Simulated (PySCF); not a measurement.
# C$_{3}$H$_{7}$ClOSi: what the fields show

```xyz
13

O     1.8194    0.5247    0.7589
Si    1.4255   -0.5175   -0.4257
C    -0.4458   -0.3641   -0.5296
C    -1.1368    0.9473   -0.2594
C    -1.2495   -0.1704    0.7168
Cl   -2.7898   -1.0036    0.8773
H     2.7216    0.6580    1.0349
H     2.0391   -0.1138   -1.6919
H     1.8211   -1.8783   -0.0616
H    -0.9171   -0.9790   -1.2857
H    -2.0050    1.1985   -0.8500
H    -0.5358    1.7971    0.0263
H    -0.7511   -0.0985    1.6721
```

Geometry: GFN2-xTB.

All numbers below come from PBE0/def2-SVPD, SCF density, gas phase (PySCF).

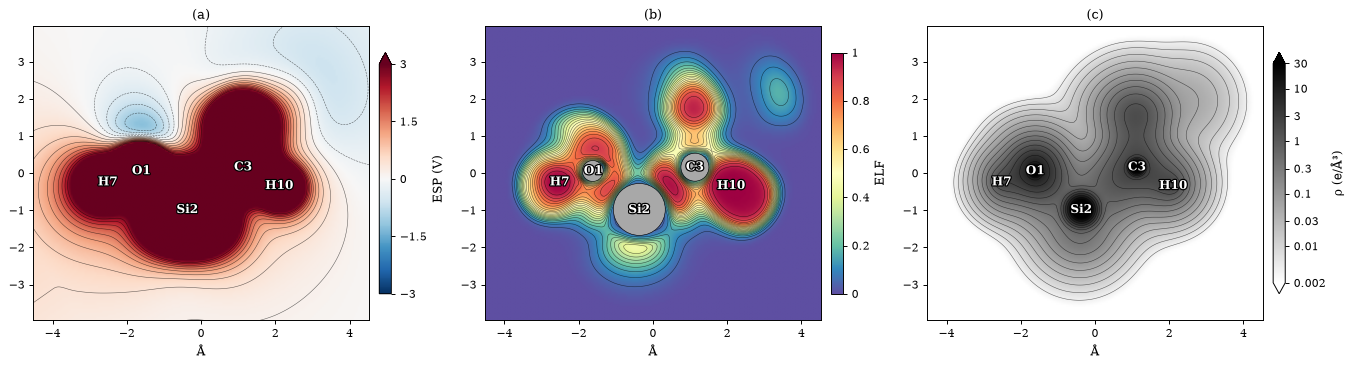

Figure 1. (a) electrostatic potential; (b) ELF; (c) electron density on the plane of atoms Si2, C3 and H10. Grey discs cover the atomic cores in the ELF map.

What do the fields say about this system?

Answer.
- The plane passes through O, Si, C and H nuclei.
- Si–O (1.63 Å): the density is about 1.1 e/Å³ at the midpoint; the ELF peaks at about 0.85 between the atoms (a short, strongly polar bond).
- C–Si (1.88 Å): ρ at the midpoint is about 0.96 e/Å³; the ELF peaks at about 0.95 between the atoms (a shared electron pair).
- O–H (0.95 Å): ρ is about 3.8 e/Å³ halfway; the ELF climbs to about 1 towards the hydrogen, as it does in any bond to H: an ordinary covalent bond to hydrogen.
- C–H (1.08 Å): the density is about 2 e/Å³ at the midpoint; the ELF climbs to about 1 towards the hydrogen; a covalent bond by its length.
- The ELF also peaks beside O1, away from the bonds: lone-pair regions.
- In this plane, outside the dense part of the molecule, the potential is most negative (−1.2 V) near O1.

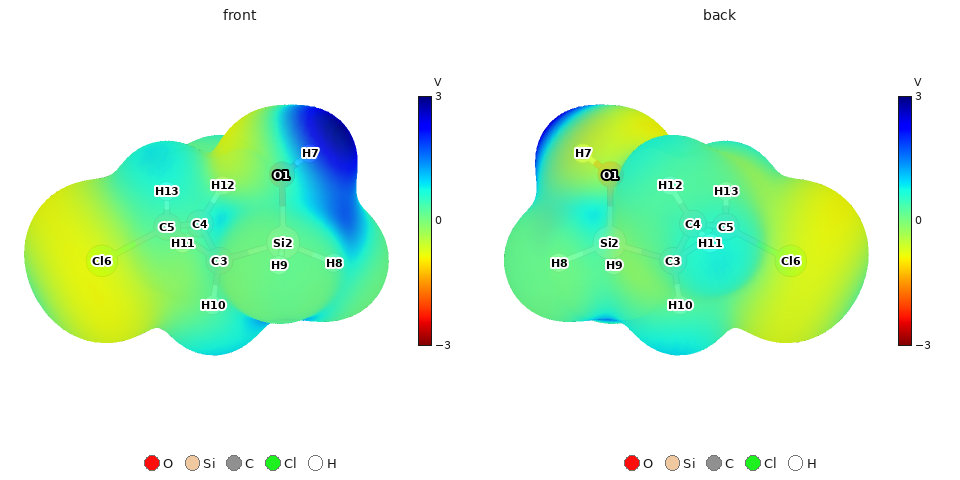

Figure 2. The molecular electrostatic potential painted on the density surface at 0.002 e/bohr³, seen from the front and from behind; the colour scale runs from red (negative) to blue (positive).

Where is the surface potential most negative and most positive?

Answer. The most negative region (about −0.9 V) lies over O1 and Cl6, the most positive (about +2.8 V) over H7.

The TDDFT PBE0/def2-SVPD run behind this (13 atoms in its input) took 58 s of wall time on one thread of Arm Neoverse N1, with a peak memory of 0.83 GiB. The host was shared with other jobs.
